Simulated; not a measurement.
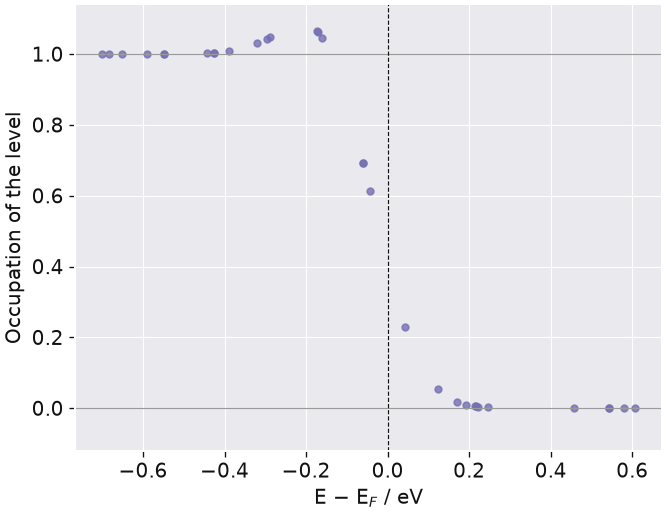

Occupations of the one-electron levels of the k mesh against their energy, from a run on Al, space group Pm-3m (No. 221), 1 atom in the cell, with the program.

Name the smearing function and its width.

Answer. cold (Marzari-Vanderbilt) smearing with a width of 0.15 eV. The occupations overshoot 1 below the Fermi level (up to 1.06) but never turn negative, and they are not symmetric about it.

Cost: the run behind this needed 2.3 s (wall time) on one thread of Arm Neoverse V2, with a peak memory of 0.24 GiB. The host was shared, so the time is rough. The program was a development build.
